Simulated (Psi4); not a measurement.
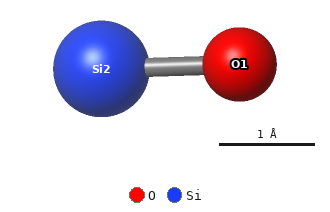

The structure as given in the input (ball-and-stick view, seen at a tilt; atoms are numbered from 1 in the order of the input). Bond lengths as drawn: O–Si 1.51 Å.

# SiO: excited-state calculation

SiO, computed with TDDFT (wB97X)/cc-pVTZ, RKS (Psi4 1.11).

The geometry comes from this level: PBE0-D4/def2-TZVP.

## Log
```
Psi4 1.11 release

   => Loading Basis Set <=

    Name: CC-PVTZ
    Role: ORBITAL
    Keyword: BASIS

         ---------------------------------------------------------
                                   SCF
                              RKS Reference
                        1 Threads,   1525 MiB Core
         ---------------------------------------------------------

  ==> Geometry <==

    Molecular point group: c1
    Full point group: C_inf_v

    Geometry (in Angstrom), charge = 0, multiplicity = 1:

       Center              X                  Y                   Z               Mass
    ------------   -----------------  -----------------  -----------------  -----------------
         O           -0.000000000000    -0.000000000000    -0.959922532603    15.994914619570
         SI           0.000000000000     0.000000000000     0.548805063751    27.976926534650

  Running in c1 symmetry.

  Rotational constants: A = ************  B =      0.72773  C =      0.72773 [cm^-1]
  Rotational constants: A = ************  B =  21816.65947  C =  21816.65947 [MHz]
  Nuclear repulsion =   39.283332351226669

  Charge       = 0
  Multiplicity = 1
  Electrons    = 22
  Nalpha       = 11
  Nbeta        = 11

  ==> Algorithm <==

  SCF Algorithm Type is PK.
  DIIS enabled.
  MOM disabled.
  Fractional occupation disabled.
  Guess Type is SAD.
  Energy threshold   = 1.00e-06
  Density threshold  = 1.00e-06
  Integral threshold = 1.00e-12

  ==> Primary Basis <==

  Basis Set: CC-PVTZ
    Blend: CC-PVTZ
    Number of shells: 22
    Number of basis functions: 64
    Number of Cartesian functions: 74
    Spherical Harmonics?: true
    Max angular momentum: 3

  ==> DFT Potential <==

   => LibXC <=

    Version 7.1.2

   => Composite Functional: WB97X <=

    wB97X Hyb-GGA Exchange-Correlation Functional

    Deriv               =              1
    GGA                 =           TRUE
    Meta                =          FALSE

    Exchange Hybrid     =           TRUE
    MP2 Hybrid          =          FALSE

   => Exchange-Correlation Functionals <=

    1.0000   wB97X range-separated functional

   => Exact (HF) Exchange <=

    0.8423            HF,LR [omega = 0.3000]
    0.1577               HF

   => LibXC Density Thresholds  <==

    XC_HYB_GGA_XC_WB97X:  1.00E-14

   => Molecular Quadrature <=

    Radial Scheme          =       TREUTLER
    Pruning Scheme         =           NONE
    Nuclear Scheme         =       TREUTLER

    Blocking Scheme        =         OCTREE
    BS radius alpha        =              1
    Pruning alpha          =              1
    Radial Points          =             99
    Spherical Points       =            590
    Total Points           =         110861
    Total Blocks           =            907
    Max Points             =            254
    Max Functions          =             64
    Weights Tolerance      =       1.00E-15

  ==> Integral Setup <==

  Using in-core PK algorithm.
   Calculation information:
      Number of atoms:                   2
      Number of AO shells:              22
      Number of primitives:             86
      Number of atomic orbitals:        74
      Number of basis functions:        64

      Integral cutoff                 1.00e-12
      Number of threads:                 1

  Performing in-core PK
  Using 6492720 doubles for integral storage.
  We computed 32131 shell quartets total.
  Whereas there are 32131 unique shell quartets.

  Computing range-separated integrals for PK
  We computed 32131 wK shell quartets total.
  Whereas there are 32131 wK unique shell quartets.

  ==> DiskJK: Disk-Based J/K Matrices <==

    J tasked:                  Yes
    K tasked:                  Yes
    wK tasked:                 Yes
    Omega:               3.000E-01
    Memory [MiB]:              950
    Schwarz Cutoff:          1E-12

  Cached 100.0% of DFT collocation blocks in 0.190 [GiB].

  Minimum eigenvalue in the overlap matrix is 4.3131674066E-03.
  Reciprocal condition number of the overlap matrix is 1.1428803243E-03.
    Using symmetric orthogonalization.

  ==> Pre-Iterations <==

  SCF Guess: Superposition of Atomic Densities via on-the-fly atomic UHF (no occupation information).

   -------------------------
    Irrep   Nso     Nmo
   -------------------------
     A         64      64
   -------------------------
    Total      64      64
   -------------------------

  ==> Iterations <==

                        Total Energy        Delta E     RMS |[F,P]|

   @RKS iter SAD:  -363.90908873140143   -3.63909e+02   0.00000e+00
   @RKS iter   1:  -364.49960357220436   -5.90515e-01   1.21910e-02 DIIS/ADIIS
   @RKS iter   2:  -363.79700760413976    7.02596e-01   2.30425e-02 DIIS/ADIIS
   @RKS iter   3:  -364.72867554031939   -9.31668e-01   1.07506e-03 DIIS/ADIIS
   @RKS iter   4:  -364.72974353233053   -1.06799e-03   3.69971e-04 DIIS/ADIIS
   @RKS iter   5:  -364.72992343669250   -1.79904e-04   1.00995e-04 DIIS/ADIIS
   @RKS iter   6:  -364.72994173100852   -1.82943e-05   8.57413e-06 DIIS
   @RKS iter   7:  -364.72994204514873   -3.14140e-07   1.96492e-06 DIIS
   @RKS iter   8:  -364.72994205739064   -1.22419e-08   6.13271e-07 DIIS
  Energy and wave function converged.

  ==> Post-Iterations <==

   Electrons on quadrature grid:
      Ntotal   =   22.0000000333 ; deviation = 3.332e-08

    Orbital Energies [Eh]
    ---------------------

    Doubly Occupied:

       1A    -66.173014     2A    -19.178265     3A     -5.417138
       4A     -3.775191     5A     -3.775191     6A     -3.766958
       7A     -1.063870     8A     -0.546011     9A     -0.436498
      10A     -0.436498    11A     -0.409342

    Virtual:

      12A      0.010001    13A      0.010001    14A      0.118256
      15A      0.260268    16A      0.298296    17A      0.298296
      18A      0.331197    19A      0.331197    20A      0.357074
      21A      0.404453    22A      0.404453    23A      0.614226
      24A      0.750178    25A      0.806346    26A      0.806346
      27A      1.052728    28A      1.052729    29A      1.056853
      30A      1.056853    31A      1.063953    32A      1.063953
      33A      1.095048    34A      1.095048    35A      1.168709
      36A      1.269217    37A      1.269217    38A      1.303290
      39A      1.716003    40A      1.794027    41A      1.794027
      42A      1.992980    43A      2.145137    44A      2.145137
      45A      2.332300    46A      2.332300    47A      2.533612
      48A      2.917524    49A      3.904869    50A      3.904869
      51A      4.737333    52A      5.263808    53A      5.263808
      54A      5.302494    55A      5.302497    56A      5.365738
      57A      5.365738    58A      5.498123    59A      6.407177
      60A      6.407179    61A      6.755910    62A      6.755910
      63A      6.924160    64A      8.790158

    Final Occupation by Irrep:
              A
    DOCC [    11 ]
    NA   [    11 ]
    NB   [    11 ]

  @RKS Final Energy:  -364.72994205739064

   => Energetics <=

    Nuclear Repulsion Energy =             39.2833323512266688
    One-Electron Energy =                -583.1657039379144862
    Two-Electron Energy =                 201.1213604915394910
    DFT Exchange-Correlation Energy =     -21.9689309622423536
    Empirical Dispersion Energy =           0.0000000000000000
    VV10 Nonlocal Energy =                  0.0000000000000000
    Total Energy =                       -364.7299420573906445

Computation Completed

Properties will be evaluated at   0.000000,   0.000000,   0.000000 [a0]

Properties computed using the SCF density matrix

 Multipole Moments:

 ------------------------------------------------------------------------------------
     Multipole            Electronic (a.u.)      Nuclear  (a.u.)        Total (a.u.)
 ------------------------------------------------------------------------------------

 L = 1.  Multiply by 2.5417464519 to convert [e a0] to [Debye]
 Dipole X            :          0.0000000            0.0000000            0.0000000
 Dipole Y            :         -0.0000000            0.0000000           -0.0000000
 Dipole Z            :          1.1878953            0.0073522            1.1952476
 Magnitude           :                                                    1.1952476

 ------------------------------------------------------------------------------------

	total time  =          5 seconds =       0.08 minutes

******************************************************************************************
**********                               WARNING                                **********
**********       The names of excited state variables changed between 1.5       **********
**********     and 1.6. For a quick solution, remove the symmetry specifier     **********
**********   from the variable name. For full details, see 'Notes on Psivars'   **********
**********                        in the documentation.                         **********
******************************************************************************************

         ---------------------------------------------------------
                         TDSCF excitation energies
         ---------------------------------------------------------

  ==> Options <==

     Residual threshold  : 1.0000e-04
     Initial guess       : denominators
     Reference           : RHF
     Solver type         : RPA (Hamiltonian)

  ==> Requested Excitations <==

      5 singlet states with A symmetry

  ==> Seeking the lowest 5 singlet states with A symmetry

                        Generalized Hamiltonian Solver

  ==> Options <==

    Max number of iterations        = 60
    Eigenvector tolerance           = 1.0000e-04
    Max number of expansion vectors = 1000

  => Iterations <=
                              Max[D[value]]     Max[|R|]   # vectors
  HamiltonianSolver iter   1:   2.20274e-01  1.60536e-01     20
  HamiltonianSolver iter   2:   7.73188e-03  2.98977e-02     30
  HamiltonianSolver iter   3:   1.14728e-04  4.60923e-03     40
  HamiltonianSolver iter   4:   2.27227e-06  7.59719e-04     50
  HamiltonianSolver iter   5:   4.00315e-08  7.90860e-05     58      Converged

******************************************************************************************
**********                               WARNING                                **********
**********  Length-gauge rotatory strengths are **NOT** gauge-origin invariant  **********
******************************************************************************************

                                    Excitation Energy         Total Energy        Oscillator Strength             Rotatory Strength
     #   Sym: GS->ES (Trans)        au              eV              au          au (length)    au (velocity)    au (length)    au (velocity)
    ---- -------------------- --------------- --------------- --------------- --------------- --------------- --------------- ---------------
     1        A->A (1 A)       0.20595         5.60416        -364.52399       0.0000          0.0000          0.0000          0.0000
     2        A->A (1 A)       0.20664         5.62284        -364.52331       0.0749          0.0747          0.0000         -0.0000
     3        A->A (1 A)       0.20664         5.62284        -364.52331       0.0749          0.0748         -0.0000          0.0000
     4        A->A (1 A)       0.21549         5.86387        -364.51445       0.0000          0.0000          0.0000          0.0000
     5        A->A (1 A)       0.21549         5.86387        -364.51445       0.0000          0.0000          0.0000          0.0000

Contributing excitations and de-excitations
Only contributions with abs(coeff) > 1.00e-01 will be printed:

Excited State    1 (1 A):   0.20595 au   221.24 nm f = 0.0000
  Sums of squares: Xssq =  1.002174e+00; Yssq =  2.173523e-03; Xssq - Yssq =  1.000000e+00
      9a  ->  12a    -0.700346 (49.048%)
     10a  ->  13a    -0.700346 (49.048%)

Excited State    2 (1 A):   0.20664 au   220.50 nm f = 0.0749
  Sums of squares: Xssq =  1.007194e+00; Yssq =  7.194155e-03; Xssq - Yssq =  1.000000e+00
      8a  ->  13a     0.148974 ( 2.219%)
     11a  ->  13a    -0.984635 (96.951%)

Excited State    3 (1 A):   0.20664 au   220.50 nm f = 0.0749
  Sums of squares: Xssq =  1.007194e+00; Yssq =  7.194139e-03; Xssq - Yssq =  1.000000e+00
      8a  ->  12a     0.148975 ( 2.219%)
     11a  ->  12a    -0.984635 (96.951%)

Excited State    4 (1 A):   0.21549 au   211.44 nm f = 0.0000
  Sums of squares: Xssq =  1.000470e+00; Yssq =  4.696167e-04; Xssq - Yssq =  1.000000e+00
      9a  ->  13a    -0.703142 (49.441%)
     10a  ->  12a    -0.703142 (49.441%)

Excited State    5 (1 A):   0.21549 au   211.44 nm f = 0.0000
  Sums of squares: Xssq =  1.000470e+00; Yssq =  4.695882e-04; Xssq - Yssq =  1.000000e+00
      9a  ->  12a    -0.703142 (49.441%)
     10a  ->  13a     0.703142 (49.441%)

******************************************************************************************
**********                               WARNING                                **********
**********       The names of excited state variables changed between 1.5       **********
**********     and 1.6. For a quick solution, remove the symmetry specifier     **********
**********   from the variable name. For full details, see 'Notes on Psivars'   **********
**********                        in the documentation.                         **********
******************************************************************************************
```

## Standard output
```
root 1: 5.6042 eV  f = 0.0000  A
root 2: 5.6228 eV  f = 0.0749  A
root 3: 5.6228 eV  f = 0.0749  A
root 4: 5.8639 eV  f = 0.0000  A
root 5: 5.8639 eV  f = 0.0000  A
wb97x energy: -364.7299420574 Eh
```

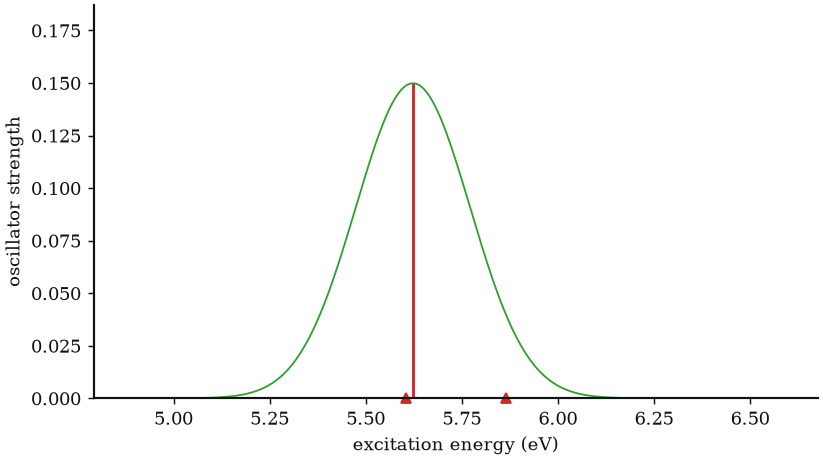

Computed excitations as sticks (degenerate states added up, dark ones marked on the axis), with a Gaussian envelope of 0.35 eV full width at half maximum, scaled to the tallest. Of the 5 states the lowest lies at 5.60 eV (f = 0.000); the strongest line is at 5.62 eV, or 221 nm (f = 0.150, summed over 2 states that lie within 0.004 eV).

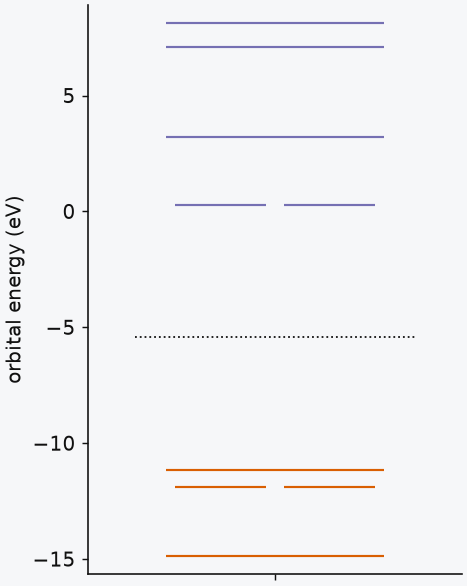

Orbital energies near the frontier; the dotted line parts filled from empty levels, and levels within 0.02 eV of each other stand side by side. Highest filled −11.14 eV, lowest empty 0.27 eV, 11.41 eV apart.

The run was set up as follows.

## The input (job.py)
```python
import psi4

psi4.set_memory('1600 MB')
psi4.set_num_threads(1)
psi4.set_output_file('osi.out', False)

mol = psi4.geometry("""
0 1
O     -0.640700     0.231500    -0.324000
Si     0.640700    -0.231500     0.324000
symmetry c1
""")

psi4.set_options({
    'basis': 'cc-pVTZ',
    'puream': True,
    'scf_type': 'pk',
    'dft_radial_points': 99,
    'dft_spherical_points': 590,
    'save_jk': True,
})

from psi4.driver.procrouting.response.scf_response import tdscf_excitations
energy_value, wavefunction = psi4.energy("wb97x", molecule=mol, return_wfn=True)
states = tdscf_excitations(wavefunction, states=5, tda=False)
for k, s in enumerate(states, 1):
    print(f"root {k}: {s['EXCITATION ENERGY'] * 27.211386:.4f} eV  f = {s['OSCILLATOR STRENGTH (LEN)']:.4f}  {s['SYMMETRY']}")
print(f'wb97x energy: {energy_value:.10f} Eh')
```

Run as:
```bash
python job.py
```

## Key numbers

```csv
quantity,value
outcome,converged
total energy,−364.729942 hartree
basis functions,64
HOMO,−11.14 eV
LUMO,0.27 eV
dipole moment,3.04 D
lowest excitation,5.60 eV
hardware,"1 thread of Intel Xeon (Sapphire Rapids), 16 GiB of memory available, shared host"
wall time,15 s
peak memory,0.65 GiB
```
